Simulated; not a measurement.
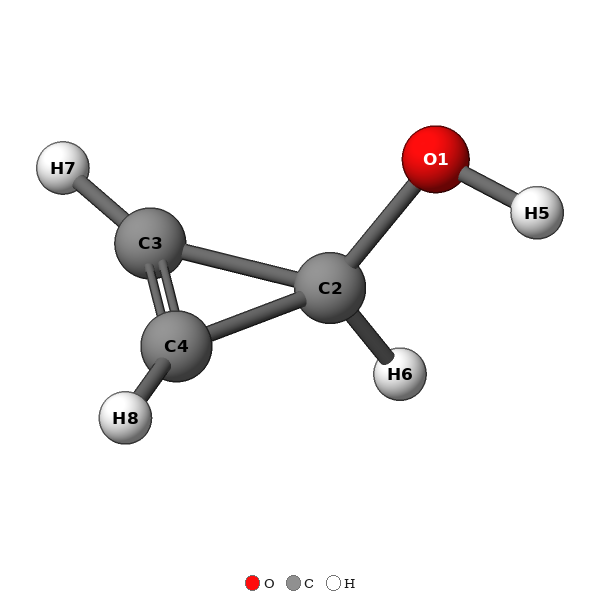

Harmonic vibrations computed with RKS PBE0-D4/def2-TZVP at a stationary point of the same level.

Question: Is this a minimum or a saddle point?

Answer: A minimum: no imaginary frequency, and the lowest mode lies at 177 cm⁻¹.

Question: How many vibrational modes are there, and where do they lie?

Answer: 18 modes: 177, 442, 467, 678, 868, 903, 925, 1013, 1063, 1073, 1202, 1302, 1402, 1720, 3078, 3259, 3302, 3860 cm⁻¹.

Timing: a run of the PBE0-D4/def2-TZVP vibrational analysis behind this (8 atoms in its input) took 1.7 min of wall time on 2 threads of Intel Xeon Platinum 8375C. The host was shared, and the program was a development build.
